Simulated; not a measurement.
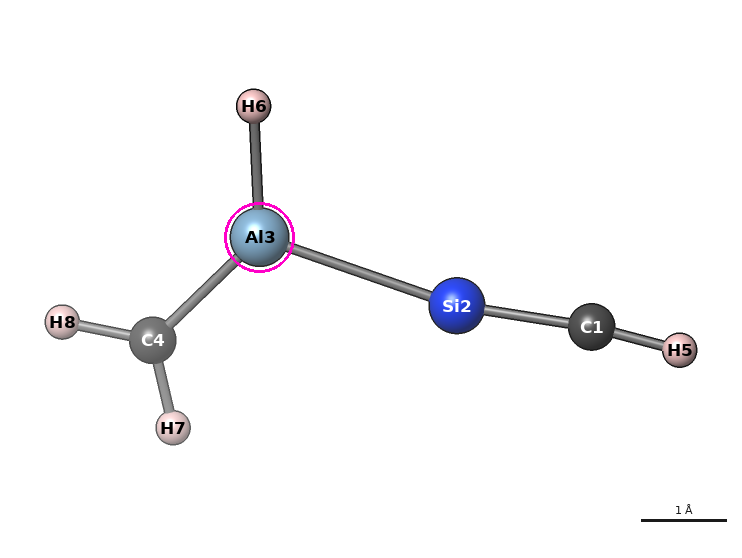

Orthographic view. Distant atoms are faded towards the background colour. The species has charge −1 and is a spin singlet. Computed geometry: PBE0-D4/def2-TZVPD optimisation. No frequency run is at hand to confirm it as a minimum.

> Which atoms are bonded to the circled atom?

The circled atom is Al3; it is bonded to Si2, C4, H6.

> Which two atoms are farthest apart in space?

H5 and H8, 7.34 Å.

> What is the shortest path along bonds from the circled atom to H5?

Al3–Si2–C1–H5, 3 bonds; through space the two are 5.14 Å apart.

Timing: the PBE0-D4/def2-TZVPD run behind this (8 atoms in its input) took 60 s of wall time on 2 threads of Arm Neoverse V1. The host was shared with other jobs. The program was a development build.
